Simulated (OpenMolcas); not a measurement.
# SiH3 (silyl radical): levels of theory compared

We compute a comparison of 3 runs (UB3LYP/STO-3G, UPBE0/STO-3G, USVWN5/STO-3G) of SiH3 (silyl radical). 

The results are computed with OpenMolcas 26.06.

## Step 1: Starting point

SiH3: 4 atoms, total charge 0, spin state doublet. SMILES: `[SiH3]`. The Si1–H2 distance was set to 2.173 Å, away from the relaxed value. At this shape a bond of the SMILES string is far longer than usual.

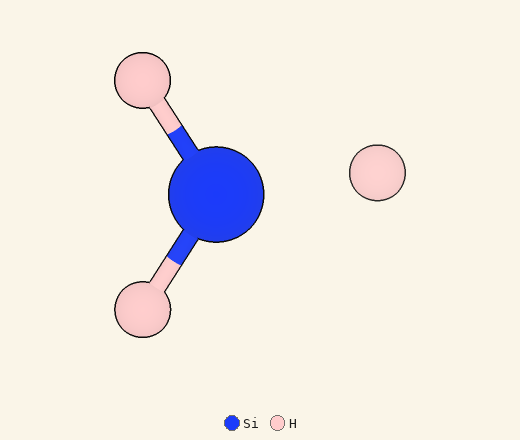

Viewed from a chosen angle; silicon blue, hydrogen pink.

## Step 2: A single-point energy at UB3LYP/STO-3G (run 1)

struct.xyz

```xyz
4

Si     0.016295    -0.359221    -0.725422
H      0.587110     0.661780     1.105640
H     -0.385225    -1.741911    -0.566942
H     -0.788975     0.418389    -1.644272
```

mol.input

```
>>> EXPORT MOLCAS_PRINT=2

&GATEWAY
 BasLib
 $CurrDir
 Coord
 struct.xyz
 Basis
 STO-3G
 Group
 NoSym

&SEWARD
 GridInput
 Grid=UltraFine
 End of Grid

&SCF
 UHF
 Spin
 2
 KSDFT
 B3LYP
 Thresholds
 1e-10 1e-07 1e-07 1e-05
 PrOrbitals
 1 1
```

The basis set STO-3G is read from a file made from the Basis Set Exchange's data (not shown).

The run is started by

```console
$ export MOLCAS_MEM=1860
$ pymolcas mol.input > mol.log
```

The log of the run:

```text
--- Start Module: gateway ---
[...]
--- Stop Module: gateway /rc=_RC_ALL_IS_WELL_ ---
--- Start Module: seward ---
[...]
      Basis functions           12
--- Stop Module: seward /rc=_RC_ALL_IS_WELL_ ---
--- Start Module: scf ---
[...]
       Convergence after  14 Iterations
[...]
::    Total KS-DFT energy                            -287.7442249703
[...]
      Total spin, S                                     0.5031175530
[...]
      Total electronic charge=   17.000000
      Total            charge=   -0.000000
[...]
      Dipole Moment (debye):
      Origin of the operator (angstrom)=   -0.0044   -0.3457   -0.6906
                   X= -3.3230E-01               Y= -4.0720E-01               Z= -6.9051E-01           Total=  8.6778E-01
      Quadrupole Moment (debye*angstrom):
[...]
--- Stop Module: scf /rc=_RC_ALL_IS_WELL_ ---
[...]
```

It took 4.5 s on 1 thread of Arm Neoverse V2, shared host; peak memory 0.37 GiB.

## Step 3: A single-point energy at UPBE0/STO-3G (run 2)

struct.xyz is that of step 2.

mol.input

```
* H3Si Kohn-Sham DFT

&GATEWAY
  BasLib = $CurrDir
  Coord = struct.xyz
  Basis = STO-3G
  Group = NoSym

&SEWARD
  GridInput
  Grid=UltraFine
  End of Grid

&SCF
  UHF
  Spin = 2
  KSDFT = PBE0
  Thresholds = 1e-10 1e-07 1e-07 1e-05
  PrOrbitals = 1 1
```

The basis set STO-3G is read from a file made from the Basis Set Exchange's data (not shown).

The run is started by

```console
$ export MOLCAS_MEM=1860
$ pymolcas mol.input > mol.log
```

The log of the run:

```text
--- Start Module: gateway ---
[...]
--- Stop Module: gateway /rc=_RC_ALL_IS_WELL_ ---
--- Start Module: seward ---
[...]
      Basis functions           12
--- Stop Module: seward /rc=_RC_ALL_IS_WELL_ ---
--- Start Module: scf ---
[...]
       Convergence after  15 Iterations
[...]
::    Total KS-DFT energy                            -287.6079200630
[...]
      Total spin, S                                     0.5014553658
[...]
      Total electronic charge=   17.000000
      Total            charge=   -0.000000
[...]
      Dipole Moment (debye):
      Origin of the operator (angstrom)=   -0.0044   -0.3457   -0.6906
                   X= -3.0355E-01               Y= -3.8147E-01               Z= -6.4970E-01           Total=  8.1226E-01
      Quadrupole Moment (debye*angstrom):
[...]
--- Stop Module: scf /rc=_RC_ALL_IS_WELL_ ---
[...]
```

It took 4.2 s on 1 thread of Arm Neoverse V2, shared host; peak memory 0.37 GiB.

## Step 4: The energy at USVWN5/STO-3G (run 3)

struct.xyz is that of step 3.

mol.inp

```
>>> EXPORT MOLCAS_PRINT=2

&gateway
  baslib = $CurrDir
  coord = struct.xyz
  basis = STO-3G
  group = NoSym

&seward
  gridinput
  Grid=UltraFine
  End of Grid

&scf
  uhf
  spin = 2
  ksdft = SVWN5
  thresholds = 1e-10 1e-07 1e-07 1e-05
  prorbitals = 1 1
```

The basis set STO-3G is read from a file made from the Basis Set Exchange's data (not shown).

The run is started by

```console
$ export MOLCAS_MEM=1860
$ pymolcas mol.inp > mol.log
```

The log of the run:

```text
--- Start Module: gateway ---
[...]
--- Stop Module: gateway /rc=_RC_ALL_IS_WELL_ ---
--- Start Module: seward ---
[...]
      Basis functions           12
--- Stop Module: seward /rc=_RC_ALL_IS_WELL_ ---
--- Start Module: scf ---
[...]
       Convergence after  14 Iterations
[...]
::    Total KS-DFT energy                            -286.5024136035
[...]
      Total spin, S                                     0.5002963105
[...]
      Total electronic charge=   17.000000
      Total            charge=   -0.000000
[...]
      Dipole Moment (debye):
      Origin of the operator (angstrom)=   -0.0044   -0.3457   -0.6906
                   X= -3.4115E-01               Y= -3.2112E-01               Z= -5.1484E-01           Total=  6.9610E-01
      Quadrupole Moment (debye*angstrom):
[...]
--- Stop Module: scf /rc=_RC_ALL_IS_WELL_ ---
[...]
```

It took 3.6 s on 1 thread of Arm Neoverse V2, shared host; peak memory 0.37 GiB.

## Step 5: Overview of the runs

```tsv
run	level	energy (Eh)	dipole moment (D)	HOMO energy (eV)	LUMO energy (eV)	wall time
1	UB3LYP/STO-3G	-287.744225	0.87	-2.59	1.18	4.5 s
2	UPBE0/STO-3G	-287.607920	0.81	-2.83	1.66	4.2 s
3	USVWN5/STO-3G	-286.502414	0.70	-1.24	0.35	3.6 s
```

## Step 6: What came out

| quantity | value |
| --- | --- |
| run 3: total energy | -286.50241 Eh |
| run 3: dipole moment | 0.70 D |
| run 3: HOMO energy (highest over α and β) | -1.24 eV |
| run 3: LUMO energy (lowest over α and β) | 0.35 eV |
| run 3: ⟨S²⟩ | 0.751 |

**Reading.** The dipole moment (its size) runs from 0.70 D (USVWN5/STO-3G) to 0.87 D (UB3LYP/STO-3G). Totals of different functionals can't be ranked against each other. In runs 1, 2, 3 the basis is minimal, so the values are rough. All runs together took 12 s, the longest 4.5 s.
